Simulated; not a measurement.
## honeycomb AsSb monolayer: dipole of the cell against applied field, fitted and tested on a withheld row

System: honeycomb AsSb monolayer, 1 Sb and 1 As in the cell. Cell as run: a = 3.823, b = 3.823, c = 19.520 Å, angles 90.0, 90.0, 120.0°, 2 atoms. From the study “Honeycomb AsSb monolayer in a perpendicular field”.

Method: plane-wave DFT, PBE-D3(BJ), built-in PAW; response to a field along the normal, atoms held. The program's warnings: xc potential rough in thin density. Semilocal functionals give gaps that are too small, and excitons are not included. The field series itself is without spin-orbit coupling.

The table, with one value held back:

```
applied field (V/Å)  dipole of the cell (e·Å)
               -0.3                   -0.1140
               -0.1                   -0.0542
                  0                   -0.0243
                0.1                         ?
                0.5                    0.1262
```

What dipole of the cell should the row at applied field = 0.1 V/Å hold? Fit a suitable law to the other rows.

**Law.** In a weak field the induced dipole is proportional to the field, so the points should lie on a straight line whose intercept is the permanent dipole. In symbols, p = c0 + c1 F, with dipole of the cell in e·Å.

**Fit.** Least squares on 4 rows: the means are 0.025 for F and -0.016575 for the value; the sums about the means are Sxx = 0.3475 and Sxy = 0.104378. So c1 = Sxy/Sxx = 0.300367 and c0 = -0.016575 − c1 × 0.025 = -0.024084.

| applied field (V/Å) | computed | fit | computed − fit |
| --- | --- | --- | --- |
| -0.3 | -0.1140 | -0.11419 | 0.00019 |
| -0.1 | -0.0542 | -0.05412 | -0.00008 |
| 0 | -0.0243 | -0.02408 | -0.00022 |
| 0.5 | 0.1262 | 0.12610 | 0.00010 |

The slope, 0.3 e Å²/V, is the response of the cell; times 14.40 eV Å it is a polarisability volume α of 4.33 Å³. Over the cell's area of 12.65 Å², 4πα/A = 4.3 Å, which in a slab model is d (1 − 1/ε).

**Prediction.** At applied field = 0.1 V/Å the law predicts 0.00595 e·Å. The computed value is 0.0056 e·Å, 0.00035 below the prediction. The row lies between fitted rows, so this is an interpolation. The miss is 2.2 times the rms residual of the fit, 0.00016.

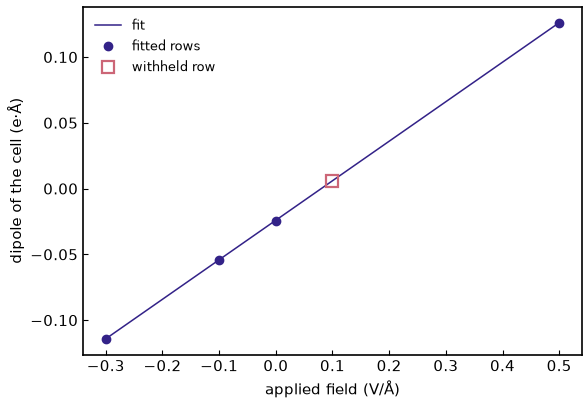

The rows, the fitted law and the withheld row.

Measured cost of this study's runs, whether or not they are used above (PBE-D3(BJ), SbAs, 2 atoms, k-mesh 12×12×1, cutoff 420 eV), all on 2 threads of Arm Neoverse V1, shared host:

| run | runs | wall time |
| --- | --- | --- |
| SCF, bands and DOS | 2 | 18 to 19 s each |
| SCF and bands | 3 | 9.8 to 10 s each |

[Logs are printed without paths, hosts, clocks, repeated set-up lines and the standing remarks that a program may print on its own settings, such as how far it seeks lower states.]

[Hosts, paths, dates, database ids (printed as entryN), source tags and the programs' standing remarks are cut or masked in the printed files.]

[Maps of the electrostatic potential energy from the program leave out the sawtooth potential of an applied field or a dipole correction, so their vacuum need not be flat; planar profiles and work functions include it.]
